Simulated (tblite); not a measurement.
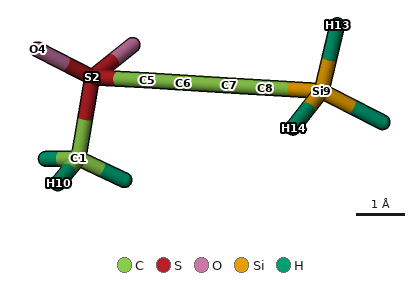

*The starting structure (stick view, seen at a tilt; atoms are numbered from 1 in the order of the input).*

**Geometry relaxation of C5H6O2SSi**

- system: C5H6O2SSi, SMILES CS(=O)(=O)C#CC#C[SiH3]
- method: GFN2-xTB geometry optimisation, gas phase (tblite 0.8.0)

It belongs to a series of runs on one base structure; here: H replaced by SiH3.

**What the program printed**
```
step      E/eV     max force
  0    -725.92797    6.060
  1    -726.08451    6.745
  2    -726.52044    1.916
  3    -726.60147    1.951
  4    -726.62334    2.279
  5    -726.66237    0.561
  6    -726.68199    0.381
  7    -726.69236    0.404
  8    -726.70336    0.344
  9    -726.71274    0.239
 10    -726.72162    0.281
 11    -726.73105    0.294
 12    -726.73707    0.229
 13    -726.74074    0.109
 14    -726.74300    0.124
 15    -726.74468    0.108
 16    -726.74606    0.077
 17    -726.74685    0.067
 18    -726.74724    0.051
 19    -726.74751    0.050
 20    -726.74779    0.051
 21    -726.74816    0.055
 22    -726.74855    0.058
 23    -726.74888    0.046
 24    -726.74907    0.038
 25    -726.74922    0.033
 26    -726.74937    0.040
 27    -726.74952    0.047
 28    -726.74963    0.032
 29    -726.74971    0.029
 30    -726.74978    0.029
 31    -726.74989    0.041
 32    -726.75003    0.049
 33    -726.75014    0.034
 34    -726.75021    0.019
 35    -726.75027    0.024
 36    -726.75037    0.036
 37    -726.75052    0.053
 38    -726.75069    0.046
 39    -726.75079    0.020
 40    -726.75084    0.018
 41    -726.75087    0.018
 42    -726.75091    0.018
 43    -726.75095    0.020
 44    -726.75100    0.020
 45    -726.75104    0.016
 46    -726.75109    0.022
 47    -726.75114    0.020
 48    -726.75117    0.011
 49    -726.75119    0.008
```

**Trajectory as extended XYZ (Å, eV, eV/Å), 15 of the 50 frames kept, from step=0 to step=49**
```
15
Properties=species:S:1:pos:R:3:forces:R:3 step=0 energy=-725.92797
C     3.4342   -1.1807    0.5648   -0.2170  -0.7750   0.0000
S     2.8605    0.4869    0.8079   -2.4930   1.3770   0.2860
O     2.8103    0.8242    2.2208    1.1420   0.0250  -0.8800
O     3.2942    1.3748   -0.2469    0.8410  -0.2680   0.8630
C     1.1172    0.4561    0.4684   -0.1660  -0.7920  -0.2730
C    -0.0620    0.4323    0.2166   -4.2340  -0.1020  -0.8830
C    -1.5632    0.4010   -0.0953    5.9240   0.2010   1.2600
C    -2.7327    0.3773   -0.3291   -1.6870  -0.0500  -0.3510
Si   -4.5589    0.3408   -0.7054   -0.4490   0.1640  -0.1080
H     3.2361   -1.4618   -0.4677    0.0720   0.0520   0.1220
H     4.4939   -1.2089    0.7729    0.1110  -0.0100   0.0180
H     2.8900   -1.8425    1.2534    0.2520   0.3270  -0.2550
H    -5.1604    1.6963   -0.5244    0.3610  -0.3820  -0.0370
H    -4.7958   -0.0999   -2.1068    0.2330   0.1030   0.3580
H    -5.2676   -0.5879    0.2064    0.3090   0.1310  -0.1200
15
Properties=species:S:1:pos:R:3:forces:R:3 step=4 energy=-726.62334
C     3.4200   -1.1832    0.5625   -0.2800   0.0760  -0.0090
S     2.7553    0.5108    0.7984    0.0470   0.0170   0.1080
O     2.8661    0.8400    2.1971    0.0150   0.0720  -0.4010
O     3.3349    1.3702   -0.2010   -0.0990  -0.0870   0.3190
C     1.0238    0.4123    0.4364    2.2300  -0.2700   0.3850
C    -0.1465    0.4286    0.1990   -2.0330   0.0050  -0.4140
C    -1.4853    0.4060   -0.0764   -0.4900  -0.0010  -0.0880
C    -2.6810    0.3782   -0.3195   -0.3940   0.0010  -0.0860
Si   -4.5484    0.3466   -0.7033    0.5130  -0.0190   0.1240
H     3.2388   -1.4636   -0.4671   -0.0040  -0.0480  -0.0260
H     4.4889   -1.2042    0.7731   -0.2430   0.2180  -0.0060
H     2.8955   -1.8378    1.2495    0.0100  -0.0080  -0.0360
H    -5.1390    1.6809   -0.5254    0.2400  -0.0390   0.0190
H    -4.7798   -0.0948   -2.0891    0.2240   0.0360   0.1290
H    -5.2476   -0.5820    0.2016    0.2630   0.0460  -0.0160
15
Properties=species:S:1:pos:R:3:forces:R:3 step=7 energy=-726.69236
C     3.4006   -1.1758    0.5599   -0.0590  -0.1040  -0.0330
S     2.7470    0.5044    0.7986    0.1000   0.0690  -0.1320
O     2.8759    0.8517    2.1812   -0.1070   0.0310   0.2000
O     3.3384    1.3708   -0.1799   -0.0840   0.0120  -0.0760
C     1.0256    0.3856    0.4297   -0.3750  -0.1150  -0.0950
C    -0.1691    0.4266    0.1942    0.3660  -0.0510   0.0680
C    -1.5072    0.4066   -0.0796    0.0860  -0.0050   0.0180
C    -2.6990    0.3784   -0.3238    0.0470   0.0080   0.0120
Si   -4.5189    0.3465   -0.6960   -0.2970   0.0060  -0.0570
H     3.2378   -1.4676   -0.4694   -0.0690  -0.0190  -0.0330
H     4.4677   -1.1857    0.7726   -0.1470   0.2000   0.0080
H     2.8944   -1.8399    1.2480   -0.0820  -0.0390  -0.0020
H    -5.1157    1.6756   -0.5237    0.2070   0.0270   0.0340
H    -4.7587   -0.0914   -2.0767    0.2070   0.0020   0.0290
H    -5.2231   -0.5780    0.2004    0.2070  -0.0240   0.0580
15
Properties=species:S:1:pos:R:3:forces:R:3 step=10 energy=-726.72162
C     3.3762   -1.1801    0.5539   -0.0190   0.0940   0.0230
S     2.7408    0.5064    0.7971   -0.1880   0.0390  -0.0180
O     2.8672    0.8609    2.1828   -0.1410  -0.0900  -0.0650
O     3.3321    1.3763   -0.1793   -0.1230  -0.0670  -0.0530
C     1.0159    0.3508    0.4196    0.2610   0.0730   0.0730
C    -0.1741    0.4180    0.1921   -0.1090  -0.0330  -0.0260
C    -1.5125    0.4057   -0.0796    0.0590  -0.0400   0.0030
C    -2.7039    0.3800   -0.3248    0.0900   0.0100   0.0260
Si   -4.5252    0.3474   -0.6958    0.1730   0.0050   0.0350
H     3.2263   -1.4739   -0.4766   -0.0850  -0.0040  -0.0090
H     4.4354   -1.1450    0.7740    0.0760   0.0210   0.0190
H     2.8811   -1.8473    1.2465   -0.0810  -0.0180  -0.0220
H    -5.0712    1.6813   -0.5168    0.0110   0.2330   0.0510
H    -4.7144   -0.0903   -2.0690    0.0720  -0.0700  -0.2090
H    -5.1780   -0.5822    0.2115    0.0040  -0.1530   0.1730
15
Properties=species:S:1:pos:R:3:forces:R:3 step=14 energy=-726.74300
C     3.3576   -1.1732    0.5524    0.0230  -0.0120  -0.0010
S     2.7187    0.5062    0.7918    0.0180  -0.0300   0.0010
O     2.8350    0.8558    2.1783   -0.0650  -0.0030   0.0080
O     3.3052    1.3725   -0.1898   -0.0580   0.0080  -0.0340
C     1.0184    0.3402    0.4180   -0.1070   0.0570  -0.0140
C    -0.1717    0.4057    0.1911    0.0520  -0.0160   0.0070
C    -1.5046    0.3973   -0.0790    0.0020  -0.0370  -0.0050
C    -2.6951    0.3824   -0.3216    0.0070  -0.0040   0.0050
Si   -4.5132    0.3491   -0.6925   -0.0110   0.0060  -0.0070
H     3.2052   -1.4756   -0.4773   -0.0140   0.0470   0.0270
H     4.4173   -1.1150    0.7762   -0.0030  -0.0790  -0.0130
H     2.8615   -1.8499    1.2386    0.0000   0.0530  -0.0080
H    -5.0318    1.7104   -0.5051    0.0550  -0.1030  -0.0060
H    -4.6686   -0.0969   -2.0844    0.0300   0.0340   0.1050
H    -5.1383   -0.6009    0.2391    0.0700   0.0790  -0.0650
15
Properties=species:S:1:pos:R:3:forces:R:3 step=18 energy=-726.74724
C     3.3563   -1.1714    0.5525   -0.0100  -0.0010  -0.0020
S     2.7127    0.5047    0.7901    0.0000   0.0330   0.0080
O     2.8181    0.8541    2.1775    0.0040   0.0260   0.0100
O     3.2899    1.3721   -0.1961    0.0040   0.0250   0.0040
C     1.0155    0.3460    0.4178    0.0310  -0.0320  -0.0040
C    -0.1728    0.4005    0.1900   -0.0200  -0.0080  -0.0060
C    -1.5029    0.3893   -0.0798   -0.0040  -0.0110  -0.0020
C    -2.6927    0.3820   -0.3202   -0.0010  -0.0110  -0.0020
Si   -4.5056    0.3503   -0.6915    0.0200   0.0010   0.0030
H     3.1977   -1.4688   -0.4759   -0.0060   0.0150  -0.0280
H     4.4160   -1.1228    0.7748    0.0100  -0.0490  -0.0090
H     2.8556   -1.8433    1.2374   -0.0170   0.0040   0.0270
H    -5.0168    1.7059   -0.5028   -0.0070   0.0280   0.0070
H    -4.6546   -0.0946   -2.0766    0.0020  -0.0060  -0.0270
H    -5.1210   -0.5960    0.2384   -0.0060  -0.0130   0.0200
15
Properties=species:S:1:pos:R:3:forces:R:3 step=21 energy=-726.74816
C     3.3549   -1.1716    0.5521   -0.0010   0.0190   0.0050
S     2.7126    0.5094    0.7912    0.0190  -0.0420  -0.0040
O     2.8147    0.8585    2.1794    0.0120   0.0260  -0.0310
O     3.2871    1.3769   -0.1971    0.0020   0.0140   0.0380
C     1.0164    0.3421    0.4165   -0.0100  -0.0140  -0.0040
C    -0.1725    0.3976    0.1895    0.0320  -0.0130   0.0040
C    -1.5023    0.3854   -0.0802    0.0090  -0.0080   0.0000
C    -2.6920    0.3799   -0.3202    0.0110  -0.0090  -0.0010
Si   -4.5035    0.3508   -0.6915   -0.0190   0.0000  -0.0030
H     3.1948   -1.4642   -0.4795   -0.0150   0.0140   0.0510
H     4.4168   -1.1338    0.7726   -0.0340  -0.0260  -0.0140
H     2.8514   -1.8404    1.2412    0.0020   0.0340  -0.0420
H    -5.0141    1.7078   -0.5012    0.0000   0.0060   0.0010
H    -4.6511   -0.0946   -2.0777   -0.0010   0.0010  -0.0070
H    -5.1176   -0.5957    0.2405   -0.0050  -0.0020   0.0060
15
Properties=species:S:1:pos:R:3:forces:R:3 step=24 energy=-726.74907
C     3.3530   -1.1690    0.5524    0.0050   0.0100   0.0040
S     2.7137    0.5114    0.7919    0.0030   0.0130   0.0000
O     2.8125    0.8668    2.1783    0.0080  -0.0050   0.0060
O     3.2844    1.3840   -0.1935    0.0150  -0.0010  -0.0030
C     1.0185    0.3352    0.4148    0.0080  -0.0060   0.0040
C    -0.1705    0.3923    0.1889    0.0150  -0.0160   0.0010
C    -1.5004    0.3795   -0.0806    0.0110  -0.0050   0.0000
C    -2.6902    0.3762   -0.3204    0.0030  -0.0050  -0.0030
Si   -4.5023    0.3514   -0.6917   -0.0110  -0.0020   0.0000
H     3.1888   -1.4572   -0.4785   -0.0350  -0.0050   0.0090
H     4.4148   -1.1502    0.7686    0.0140   0.0190   0.0060
H     2.8456   -1.8332    1.2410   -0.0310   0.0010  -0.0220
H    -5.0108    1.7102   -0.4994    0.0060  -0.0170  -0.0050
H    -4.6473   -0.0943   -2.0794   -0.0070   0.0090   0.0170
H    -5.1142   -0.5952    0.2433   -0.0040   0.0110  -0.0120
15
Properties=species:S:1:pos:R:3:forces:R:3 step=28 energy=-726.74963
C     3.3523   -1.1661    0.5529   -0.0150  -0.0090  -0.0060
S     2.7158    0.5147    0.7927    0.0070   0.0010   0.0040
O     2.8133    0.8703    2.1790    0.0050  -0.0020   0.0060
O     3.2863    1.3879   -0.1923    0.0050  -0.0020  -0.0030
C     1.0216    0.3304    0.4148    0.0040   0.0160   0.0020
C    -0.1673    0.3857    0.1884   -0.0090  -0.0060  -0.0040
C    -1.4978    0.3748   -0.0812    0.0020  -0.0140  -0.0030
C    -2.6878    0.3729   -0.3211    0.0110  -0.0050   0.0010
Si   -4.5013    0.3513   -0.6913    0.0310  -0.0010   0.0070
H     3.1782   -1.4542   -0.4763    0.0030   0.0090  -0.0140
H     4.4151   -1.1542    0.7676   -0.0210   0.0060  -0.0020
H     2.8361   -1.8287    1.2365   -0.0020   0.0050   0.0150
H    -5.0080    1.7093   -0.4992   -0.0010   0.0070   0.0000
H    -4.6469   -0.0925   -2.0780   -0.0090  -0.0010  -0.0070
H    -5.1139   -0.5936    0.2432   -0.0120  -0.0050   0.0020
15
Properties=species:S:1:pos:R:3:forces:R:3 step=32 energy=-726.75003
C     3.3473   -1.1654    0.5519   -0.0100   0.0140   0.0020
S     2.7186    0.5177    0.7941   -0.0110  -0.0020  -0.0050
O     2.8158    0.8723    2.1809    0.0120  -0.0010  -0.0090
O     3.2894    1.3899   -0.1918    0.0070  -0.0040   0.0120
C     1.0248    0.3327    0.4156   -0.0010   0.0210   0.0040
C    -0.1642    0.3790    0.1876    0.0230   0.0030   0.0040
C    -1.4938    0.3666   -0.0822    0.0070  -0.0100  -0.0010
C    -2.6835    0.3685   -0.3217   -0.0080  -0.0090  -0.0020
Si   -4.4958    0.3508   -0.6897   -0.0480  -0.0010  -0.0110
H     3.1707   -1.4491   -0.4784    0.0030  -0.0020   0.0050
H     4.4099   -1.1570    0.7661   -0.0090  -0.0060  -0.0040
H     2.8282   -1.8237    1.2375    0.0030  -0.0030  -0.0030
H    -5.0055    1.7092   -0.4992    0.0180  -0.0080   0.0030
H    -4.6495   -0.0910   -2.0775    0.0050   0.0020   0.0110
H    -5.1168   -0.5926    0.2425    0.0090   0.0070  -0.0070
15
Properties=species:S:1:pos:R:3:forces:R:3 step=35 energy=-726.75027
C     3.3424   -1.1639    0.5512    0.0060  -0.0030   0.0020
S     2.7196    0.5195    0.7947    0.0050   0.0120   0.0030
O     2.8192    0.8733    2.1812    0.0080  -0.0010   0.0070
O     3.2927    1.3907   -0.1902    0.0110   0.0050  -0.0050
C     1.0271    0.3367    0.4167   -0.0080   0.0170   0.0030
C    -0.1615    0.3750    0.1871   -0.0230   0.0060  -0.0040
C    -1.4913    0.3601   -0.0832   -0.0150  -0.0030  -0.0040
C    -2.6815    0.3645   -0.3222   -0.0090  -0.0130  -0.0020
Si   -4.4959    0.3503   -0.6896    0.0120  -0.0010   0.0010
H     3.1662   -1.4465   -0.4793   -0.0060  -0.0070   0.0040
H     4.4048   -1.1580    0.7648    0.0100  -0.0060   0.0000
H     2.8233   -1.8211    1.2378   -0.0040  -0.0070  -0.0080
H    -5.0015    1.7089   -0.4987    0.0100   0.0120   0.0070
H    -4.6505   -0.0900   -2.0764    0.0030  -0.0050  -0.0110
H    -5.1176   -0.5917    0.2418    0.0010  -0.0060   0.0070
15
Properties=species:S:1:pos:R:3:forces:R:3 step=38 energy=-726.75069
C     3.3354   -1.1614    0.5508    0.0110  -0.0260  -0.0070
S     2.7221    0.5256    0.7962    0.0190  -0.0100   0.0060
O     2.8279    0.8748    2.1834   -0.0050   0.0120   0.0050
O     3.3015    1.3933   -0.1882   -0.0030   0.0080  -0.0010
C     1.0277    0.3506    0.4196   -0.0200   0.0100  -0.0030
C    -0.1607    0.3704    0.1856   -0.0170   0.0050  -0.0020
C    -1.4907    0.3476   -0.0860   -0.0090   0.0140   0.0010
C    -2.6813    0.3531   -0.3238    0.0070  -0.0130  -0.0020
Si   -4.4965    0.3491   -0.6902    0.0450  -0.0030   0.0090
H     3.1571   -1.4440   -0.4793   -0.0080   0.0000  -0.0040
H     4.3985   -1.1625    0.7623   -0.0020   0.0010   0.0030
H     2.8142   -1.8189    1.2358   -0.0030   0.0060  -0.0010
H    -4.9905    1.7113   -0.4957    0.0030   0.0110   0.0040
H    -4.6511   -0.0897   -2.0770   -0.0060  -0.0050  -0.0170
H    -5.1181   -0.5912    0.2422   -0.0110  -0.0100   0.0100
15
Properties=species:S:1:pos:R:3:forces:R:3 step=42 energy=-726.75091
C     3.3329   -1.1624    0.5498   -0.0070   0.0110   0.0010
S     2.7241    0.5273    0.7972   -0.0100   0.0050  -0.0020
O     2.8306    0.8771    2.1844   -0.0010  -0.0030  -0.0020
O     3.3043    1.3952   -0.1868    0.0000  -0.0040   0.0010
C     1.0276    0.3577    0.4208    0.0120  -0.0030   0.0030
C    -0.1605    0.3689    0.1851    0.0090   0.0110   0.0050
C    -1.4899    0.3439   -0.0868    0.0070   0.0120   0.0040
C    -2.6800    0.3460   -0.3249    0.0000  -0.0070  -0.0030
Si   -4.4937    0.3478   -0.6900   -0.0160  -0.0060  -0.0050
H     3.1515   -1.4424   -0.4805   -0.0010  -0.0040  -0.0010
H     4.3959   -1.1657    0.7615    0.0000  -0.0040  -0.0020
H     2.8091   -1.8169    1.2353   -0.0020  -0.0040   0.0000
H    -4.9846    1.7123   -0.4941    0.0120  -0.0100   0.0000
H    -4.6522   -0.0896   -2.0782   -0.0020   0.0020   0.0060
H    -5.1195   -0.5913    0.2427    0.0000   0.0040  -0.0050
15
Properties=species:S:1:pos:R:3:forces:R:3 step=46 energy=-726.75109
C     3.3281   -1.1621    0.5485   -0.0030   0.0010   0.0040
S     2.7251    0.5297    0.7982    0.0100   0.0040   0.0000
O     2.8339    0.8792    2.1851   -0.0010  -0.0100   0.0070
O     3.3079    1.3963   -0.1850    0.0040   0.0010  -0.0130
C     1.0291    0.3654    0.4228   -0.0080  -0.0080  -0.0020
C    -0.1588    0.3723    0.1862   -0.0090   0.0150   0.0010
C    -1.4882    0.3454   -0.0865   -0.0050  -0.0030  -0.0010
C    -2.6780    0.3347   -0.3272    0.0050   0.0060   0.0010
Si   -4.4931    0.3440   -0.6907    0.0220  -0.0020   0.0040
H     3.1451   -1.4423   -0.4818    0.0030   0.0070   0.0100
H     4.3914   -1.1688    0.7601   -0.0100  -0.0040  -0.0070
H     2.8030   -1.8161    1.2339    0.0000   0.0030  -0.0020
H    -4.9733    1.7111   -0.4918    0.0020   0.0030   0.0010
H    -4.6545   -0.0896   -2.0788   -0.0050  -0.0050  -0.0060
H    -5.1222   -0.5911    0.2425   -0.0060  -0.0070   0.0020
15
Properties=species:S:1:pos:R:3:forces:R:3 step=49 energy=-726.75119
C     3.3257   -1.1614    0.5486    0.0030  -0.0060   0.0000
S     2.7260    0.5312    0.7984    0.0010  -0.0060  -0.0010
O     2.8346    0.8790    2.1859    0.0040   0.0000  -0.0040
O     3.3093    1.3969   -0.1855    0.0000  -0.0010   0.0040
C     1.0297    0.3669    0.4233    0.0000   0.0000  -0.0010
C    -0.1582    0.3759    0.1871    0.0000   0.0080   0.0010
C    -1.4872    0.3463   -0.0861    0.0000  -0.0040   0.0000
C    -2.6765    0.3307   -0.3281   -0.0010   0.0080   0.0010
Si   -4.4910    0.3419   -0.6906   -0.0040  -0.0010  -0.0010
H     3.1426   -1.4411   -0.4815   -0.0050   0.0060  -0.0030
H     4.3889   -1.1717    0.7586    0.0040   0.0010   0.0010
H     2.8001   -1.8153    1.2334   -0.0060   0.0030   0.0030
H    -4.9681    1.7102   -0.4908    0.0030   0.0000   0.0000
H    -4.6563   -0.0900   -2.0793    0.0000  -0.0040   0.0010
H    -5.1241   -0.5915    0.2423    0.0010  -0.0040  -0.0020
```

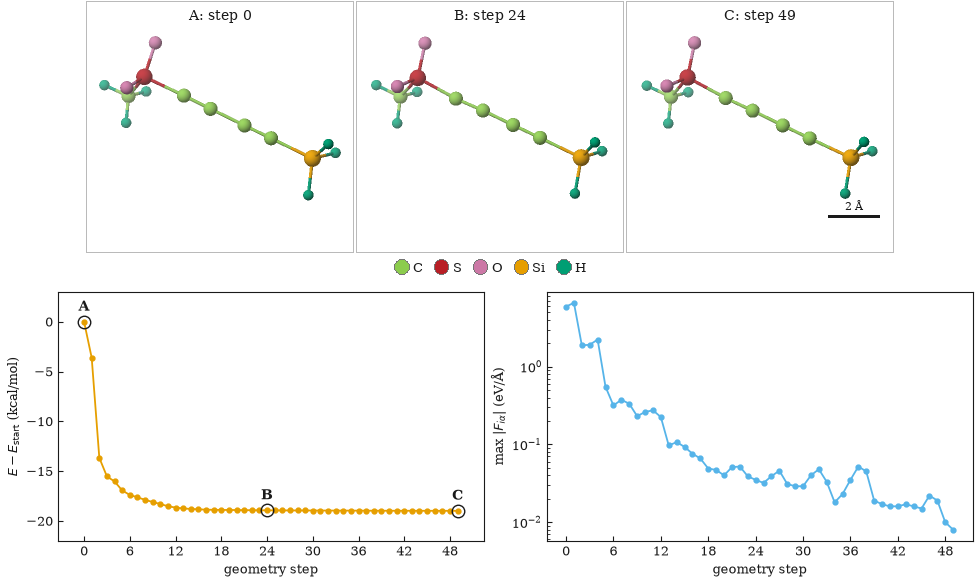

*Frames of the relaxation (ball-and-stick view, seen at a tilt) above the curves, on which the letters mark them (steps are counted from 0).*

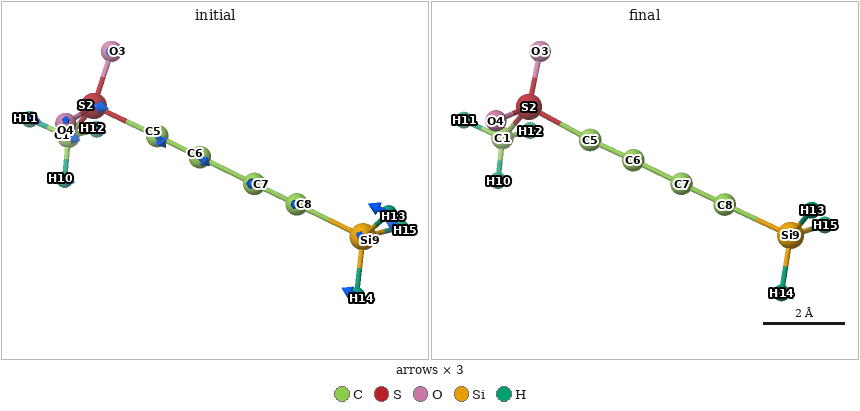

*Before (left) and after (right) the relaxation, at one scale (ball-and-stick view, seen at a tilt). The blue arrows give the displacements, magnified 3 times.*

After 49 geometry steps the energy has fallen by 19.0 kcal/mol. The largest force component goes from 5.9 to 0.008 eV/Å. The largest move after the best rigid fit is that of H13, 0.20 Å. Largest moves by element: H 0.20 Å, S 0.14 Å, C 0.13 Å, Si 0.07 Å, O 0.07 Å. Among the contacts that change: C6–C7 1.534 → 1.357 Å, C1–S2 1.780 → 1.813 Å, S2–C5 1.776 → 1.745 Å, Si9–H13 1.494 → 1.463 Å. Among the angles that change: O3–S2–C5 99.0° → 107.7°, O4–S2–C5 99.5° → 107.7°, O3–S2–O4 125.3° → 119.1°. (Atoms are counted from 1 in the order of the input.)

The run was set up as follows.

**Input**
```
{"job": {"kind": "relax", "xc": "GFN2-xTB", "basis": "xTB"}, "charge": 0, "multiplicity": 1}
C      3.434200    -1.180700     0.564800
S      2.860500     0.486900     0.807900
O      2.810300     0.824200     2.220800
O      3.294200     1.374800    -0.246900
C      1.117200     0.456100     0.468400
C     -0.062000     0.432300     0.216600
C     -1.563200     0.401000    -0.095300
C     -2.732700     0.377300    -0.329100
Si    -4.558900     0.340800    -0.705400
H      3.236100    -1.461800    -0.467700
H      4.493900    -1.208900     0.772900
H      2.890000    -1.842500     1.253400
H     -5.160400     1.696300    -0.524400
H     -4.795800    -0.099900    -2.106800
H     -5.267600    -0.587900     0.206400
```

The first line tells a small driver script what to run in tblite; the rest is the geometry in Å.

Launched with:
```bash
OMP_NUM_THREADS=1 python <driver script> task.json out
```

**Summary**

| quantity | value |
| --- | --- |
| outcome | converged |
| total energy | −726.7512 eV |
| hardware | 1 CPU thread, shared host |
| peak memory | 0.18 GiB |

Timing: the GFN2-xTB geometry optimisation behind this (15 atoms in its input) took 0.41 s (wall time) on one thread of Arm Neoverse V1. The machine was shared, so the time is rough.
